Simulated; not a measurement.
## Run report: GaPH$_{6}$O$_{3}$, geometry relaxation (part 1 of 2)

- system: GaPH$_{6}$O$_{3}$
- method: RKS PBE0/def2-SVP

The input holds or restrains some coordinates. It belongs to a series of runs on one base structure; here: pulled along the bonds that form and break, towards end A. Figures and captions count atoms from 1; the log counts them from 0 in places.

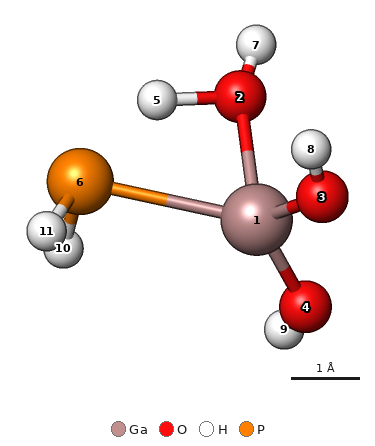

*The input geometry (ball-and-stick view, seen at a tilt; atoms are numbered from 1 in the order of the input). Sticks mark near contacts.*

Bond lengths as drawn: Ga–O 1.75 to 2.20 Å, Ga–P 2.67 Å, H–O 0.95 to 1.27 Å and H–P 1.38 to 1.39 Å.

## Input
```yaml
crystal:
  periodic: [false, false, false]
  atoms:
    - { symbol: Ga, position_ang: [-0.2819, -0.4822, 0.6407] }
    - { symbol: O, position_ang: [1.3231, -0.6991, -0.8477] }
    - { symbol: O, position_ang: [0.3566, -0.6786, 2.253] }
    - { symbol: O, position_ang: [-1.5666, -1.6333, 0.3591] }
    - { symbol: H, position_ang: [1.1461, 0.5278, -1.1057] }
    - { symbol: P, position_ang: [-0.1002, 1.8051, -0.7317] }
    - { symbol: H, position_ang: [2.0467, -1.0977, -1.3326] }
    - { symbol: H, position_ang: [1.1009, -0.2016, 2.6125] }
    - { symbol: H, position_ang: [-2.0423, -1.7574, -0.4588] }
    - { symbol: H, position_ang: [-1.2226, 1.5335, -1.4979] }
    - { symbol: H, position_ang: [-0.7599, 2.6836, 0.1091] }
basis:
  gaussian: { orbitals: def2-SVP }
hamiltonian:
  xc: pbe0
relax:
  f_tol: 0.15
  max_steps: 25
  restrain:
    - { distance: [0, 5], at: 3.59, k: 30.0 }
    - { distance: [4, 1], at: 2.27, k: 30.0 }
    - { distance: [0, 1], at: 1.88, k: 30.0 }
    - { distance: [4, 5], at: 1.38, k: 30.0 }
output:
  orbitals: {}
```

Run on 4 threads of Arm Neoverse N1, 16 GiB of memory available, shared host.

Launched with:
```bash
dft run input.yaml --threads 4 --pin off --max-ram 5120MiB --backend cpu --events-out ev --progress --plain --runs-dir out
```

## The program's output
```
The last accepted step is kept in [file] (removed where the run ends without a failure and the disk answers)
Engine: dft, aarch64-unknown-linux-gnu
Functional definition: PBE0
  parameter a = 0.25
  parameter kappa = 0.804
  parameter beta = 0.06672455060314922
  exchange = (1 - a)*pbe_x(kappa = kappa, mu = beta*pi^2/3) + a*exact_x
  correlation = pbe_c(beta = beta)
1257 factors; integrals over basis functions are off by at most 3.4e-4 eV
mean field evaluation 1: about -67862.4890 eV, gradient 8.4e1 eV
mean field evaluation 2: about -67827.4973 eV, gradient 1.5e2 eV
mean field evaluation 4: about -67874.6920 eV, gradient 7.7e0 eV
mean field evaluation 8: about -67874.8242 eV, gradient 2.3e-1 eV
mean field evaluation 16: about -67874.8244 eV, gradient 7.2e-5 eV
mean field -67874.82435309 eV, -2494.3537877677 hartree, gradient 7.2e-5 eV, S^2 0.000000; 0 other end points of the search recorded, 0 dependent functions left out
the calculation of the forces begins
reference -67874.82438382 eV, -2494.3537888970 hartree; 38, 38 occupied and 84, 84 virtual orbitals, 1257 factors
relax step   1: F+E_penalty+E_count = -67874.82435309 eV  Δ(F+E_penalty+E_count) = +0.000e0 eV  max|allowed force component| = 3.821e0 eV/Å  E_restraint = 32.19257143 eV  max|allowed force component, restraints' pulls added| = 3.496e1 eV/Å  Δτ_max = 0.0000 Å  (26 SCF iters, accepted)
  distance Ga 0 - P 5 = 2.6736 Å
  distance H 4 - O 1 = 1.2662 Å
  distance Ga 0 - O 1 = 2.1996 Å
  distance H 4 - P 5 = 1.8234 Å
these checks for a lower state are left out or cut short: starts, cluster_reference, orbital_swaps, neighbouring_geometries, increment
1257 factors; integrals over basis functions are off by at most 3.2e-4 eV
mean field -67873.69278802 eV, -2494.3122035184 hartree, gradient 5.9e-5 eV, S^2 0.000000; 0 other end points of the search recorded, 0 dependent functions left out
[... from here on the field's lines of each further geometry are left out, up to the last ...]
relax step   2: F+E_penalty+E_count = -67873.69278802 eV  Δ(F+E_penalty+E_count) = +1.132e0 eV  max|allowed force component| = 2.727e0 eV/Å  E_restraint = 15.23210719 eV  max|allowed force component, restraints' pulls added| = 2.505e1 eV/Å  Δτ_max = 0.1948 Å  (30 SCF iters, accepted)
relax step   3: F+E_penalty+E_count = -67873.54807326 eV  Δ(F+E_penalty+E_count) = +1.447e-1 eV  max|allowed force component| = 3.191e0 eV/Å  E_restraint = 5.09099907 eV  max|allowed force component, restraints' pulls added| = 1.391e1 eV/Å  Δτ_max = 0.1949 Å  (36 SCF iters, accepted)
relax step   4: F+E_penalty+E_count = -67874.57162715 eV  Δ(F+E_penalty+E_count) = -1.024e0 eV  max|allowed force component| = 1.910e0 eV/Å  E_restraint = 0.30718929 eV  max|allowed force component, restraints' pulls added| = 3.789e0 eV/Å  Δτ_max = 0.1946 Å  (33 SCF iters, accepted)
relax step   5: F+E_penalty+E_count = -67874.78223787 eV  Δ(F+E_penalty+E_count) = -2.106e-1 eV  max|allowed force component| = 6.857e0 eV/Å  E_restraint = 0.11006428 eV  max|allowed force component, restraints' pulls added| = 5.652e0 eV/Å  Δτ_max = 0.1945 Å  (30 SCF iters, accepted)
relax step   6: F+E_penalty+E_count = -67875.39022035 eV  Δ(F+E_penalty+E_count) = -6.080e-1 eV  max|allowed force component| = 1.046e0 eV/Å  E_restraint = 0.09776333 eV  max|allowed force component, restraints' pulls added| = 1.117e0 eV/Å  Δτ_max = 0.1946 Å  (30 SCF iters, accepted)
relax step   7: F+E_penalty+E_count = -67875.50703240 eV  Δ(F+E_penalty+E_count) = -1.168e-1 eV  max|allowed force component| = 1.326e0 eV/Å  E_restraint = 0.07856798 eV  max|allowed force component, restraints' pulls added| = 6.408e-1 eV/Å  Δτ_max = 0.1275 Å  (28 SCF iters, accepted)
relax step   8: F+E_penalty+E_count = -67875.64318401 eV  Δ(F+E_penalty+E_count) = -1.362e-1 eV  max|allowed force component| = 1.174e0 eV/Å  E_restraint = 0.06416229 eV  max|allowed force component, restraints' pulls added| = 1.034e0 eV/Å  Δτ_max = 0.2000 Å  (30 SCF iters, accepted)
relax step   9: F+E_penalty+E_count = -67875.80584845 eV  Δ(F+E_penalty+E_count) = -1.627e-1 eV  max|allowed force component| = 1.107e0 eV/Å  E_restraint = 0.04814762 eV  max|allowed force component, restraints' pulls added| = 1.122e0 eV/Å  Δτ_max = 0.2000 Å  (28 SCF iters, accepted)
relax step  10: F+E_penalty+E_count = -67875.90130101 eV  Δ(F+E_penalty+E_count) = -9.545e-2 eV  max|allowed force component| = 9.610e-1 eV/Å  E_restraint = 0.03037123 eV  max|allowed force component, restraints' pulls added| = 4.833e-1 eV/Å  Δτ_max = 0.2000 Å  (28 SCF iters, accepted)
relax step  11: F+E_penalty+E_count = -67875.92099818 eV  Δ(F+E_penalty+E_count) = -1.970e-2 eV  max|allowed force component| = 9.220e-1 eV/Å  E_restraint = 0.02994200 eV  max|allowed force component, restraints' pulls added| = 1.652e-1 eV/Å  Δτ_max = 0.2000 Å  (29 SCF iters, accepted)
the calculation of the forces begins
reference -67875.92326485 eV, -2494.3941720302 hartree; 38, 38 occupied and 84, 84 virtual orbitals, 1257 factors
relax step  12: F+E_penalty+E_count = -67875.92323494 eV  Δ(F+E_penalty+E_count) = -2.237e-3 eV  max|allowed force component| = 8.500e-1 eV/Å  E_restraint = 0.02861060 eV  max|allowed force component, restraints' pulls added| = 5.682e-2 eV/Å  Δτ_max = 0.0577 Å  (25 SCF iters, accepted)
  distance Ga 0 - P 5 = 3.5867 Å
  distance H 4 - O 1 = 2.2751 Å
  distance Ga 0 - O 1 = 1.8434 Å
  distance H 4 - P 5 = 1.4030 Å
1257 factors; integrals over basis functions are off by at most 7.2e-4 eV
mean field evaluation 96: about -67875.8896 eV, gradient 4.6e0 eV
```

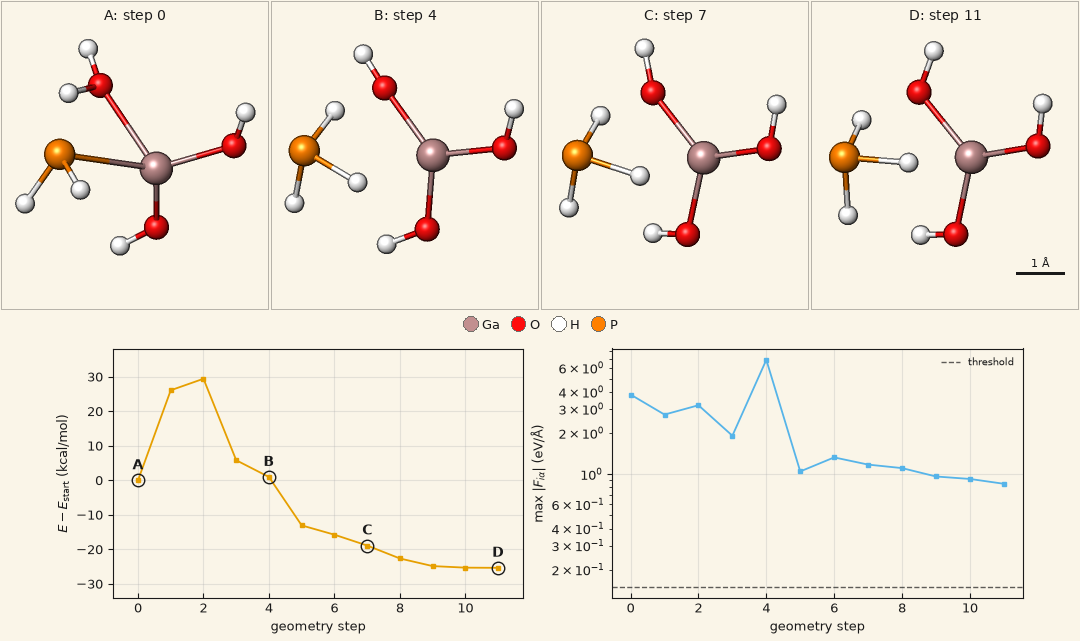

*Frames of the restrained relaxation (ball-and-stick view, seen at a tilt) above the curves, on which the letters mark them (the first geometry is step 0 here and step 1 in the log).*

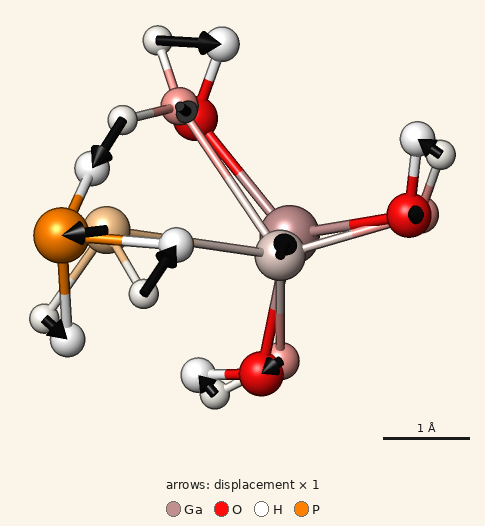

*Start (faint) and end (solid) with the displacements as black arrows, at true length (ball-and-stick view, seen at a tilt). The two geometries are laid on each other by the best rigid fit.*

Over 11 geometry steps the energy falls by 25.3 kcal/mol. The largest force component goes from 3.8 to 0.85 eV/Å. H7 moves most after the best rigid fit: 0.85 Å. By element the largest moves are H 0.85 Å, P 0.57 Å, Ga 0.54 Å, O 0.45 Å. Distances before and after: O2–H5 1.266 → 2.275 Å, Ga1–P6 2.674 → 3.587 Å, H5–P6 1.823 → 1.403 Å, Ga1–O2 2.200 → 1.843 Å. New bonds form: H5–P6 (1.82 → 1.40 Å). Among the angles that change: Ga1–O2–H7 159.2° → 113.2°, Ga1–O4–H9 126.2° → 112.5°, O2–Ga1–O3 110.3° → 123.6°. (Atoms are counted from 1 in the order of the input.)

```
mean field -67875.92323494 eV, -2494.3941709310 hartree, gradient 4.6e-5 eV, S^2 0.000000; 1 other end points of the search recorded, 0 dependent functions left out
the calculation of the forces begins
reference -67875.92326485 eV, -2494.3941720302 hartree; 38, 38 occupied and 84, 84 virtual orbitals, 1257 factors
Total energy: -67875.92326485 eV, -2494.3941720302 hartree
Atom 0 at    -0.067170    -0.967238     0.558817 Å, force     0.682654    -0.065690    -0.849962 eV/Å
Atom 1 at     1.170018    -1.132867    -0.797653 Å, force    -0.738901    -0.064446     0.795745 eV/Å
Atom 2 at     0.344393    -0.452155     2.203369 Å, force    -0.012861     0.020953     0.015231 eV/Å
Atom 3 at    -1.743264    -1.407044     0.202898 Å, force     0.032860     0.008518     0.000498 eV/Å
Atom 4 at     0.574354     1.015243    -1.252677 Å, force     0.348045    -0.460029    -0.098047 eV/Å
Atom 5 at    -0.181882     2.191290    -1.136673 Å, force    -0.384175     0.539257     0.106484 eV/Å
Atom 6 at     2.076490    -1.001935    -0.502582 Å, force     0.056818     0.013060     0.020107 eV/Å
Atom 7 at     1.259759    -0.182506     2.322149 Å, force     0.014457     0.001065     0.009699 eV/Å
Atom 8 at    -1.855230    -1.735468    -0.695435 Å, force     0.002271     0.000809    -0.001145 eV/Å
Atom 9 at    -1.427210     1.494307    -1.196622 Å, force    -0.006512    -0.000953     0.007842 eV/Å
Atom 10 at    -0.150357     2.178473     0.294407 Å, force     0.005345     0.007457    -0.006451 eV/Å
Dipole moment:     0.505488    -0.077679    -0.058887 e Å
```

## Trajectory as extended XYZ (Å, eV, eV/Å), 12 frames, from step=1 to step=12
```
11
Properties=species:S:1:pos:R:3:forces:R:3 step=1 energy=-67874.82435
Ga   -0.2819   -0.4822    0.6407    0.8322   1.4496  -1.7497
O     1.3231   -0.6991   -0.8477   -1.2586   3.8210  -0.2265
O     0.3566   -0.6786    2.2530    0.0692  -0.2823   0.8190
O    -1.5666   -1.6333    0.3591   -0.5068  -0.5974   0.1979
H     1.1461    0.5278   -1.1057    0.7886  -3.5400   0.8018
P    -0.1002    1.8051   -0.7317    0.2670  -1.4958   0.5395
H     2.0467   -1.0977   -1.3326    0.2213  -0.2218  -0.0665
H     1.1009   -0.2016    2.6125    0.1658   0.2346  -0.1496
H    -2.0423   -1.7574   -0.4588    0.0580   0.2020  -0.2727
H    -1.2226    1.5335   -1.4979   -0.5885  -0.2319  -0.6032
H    -0.7599    2.6836    0.1091   -0.0483   0.6619   0.7101
11
Properties=species:S:1:pos:R:3:forces:R:3 step=2 energy=-67873.69279
Ga   -0.2275   -0.6357    0.6640    1.9351   1.1523  -2.7267
O     1.2912   -0.8020   -0.7807   -0.5197   2.5006  -0.4416
O     0.3604   -0.6885    2.2805    0.0255  -0.1970   1.3220
O    -1.5851   -1.6546    0.3640   -0.9827  -0.7113   0.2533
H     1.0690    0.7067   -1.1090   -0.4359  -1.6022   1.3868
P    -0.0350    1.9135   -0.8465   -0.5742  -0.8361  -0.1183
H     2.0417   -1.1034   -1.3256   -0.5864  -0.3788   0.7453
H     1.1052   -0.1974    2.6115    0.3288   0.2699  -0.1011
H    -2.0425   -1.7552   -0.4645    0.0245   0.1343  -0.4158
H    -1.2238    1.5324   -1.5029    0.0651  -0.2539  -0.3558
H    -0.7536    2.6844    0.1091    0.7199  -0.0779   0.4518
11
Properties=species:S:1:pos:R:3:forces:R:3 step=3 energy=-67873.54807
Ga   -0.1686   -0.7627    0.6672    2.9715   0.0837  -3.1913
O     1.2776   -0.9272   -0.7187   -1.0716   1.1379   0.5496
O     0.3593   -0.6883    2.2984   -0.1042   0.0854   1.3728
O    -1.6005   -1.6617    0.3672   -1.1939  -0.4902   0.2609
H     1.0015    0.8892   -1.1198   -0.9060  -0.3039   1.6147
P    -0.0058    2.0021   -0.9328   -1.0349   0.5886  -1.1717
H     2.0287   -1.1110   -1.3094   -0.6805  -0.3360   0.8686
H     1.1107   -0.1938    2.6106    0.3522   0.2087  -0.1296
H    -2.0426   -1.7541   -0.4709    0.0754   0.0879  -0.4281
H    -1.2205    1.5282   -1.5070    0.4177  -0.2949  -0.1888
H    -0.7399    2.6795    0.1152    1.1743  -0.7671   0.4428
```

Cost: the PBE0/def2-SVP relaxation behind this (11 atoms in its input) took 46 s of wall time on 4 threads of Arm Neoverse N1. The machine was shared, and the program was a development build.
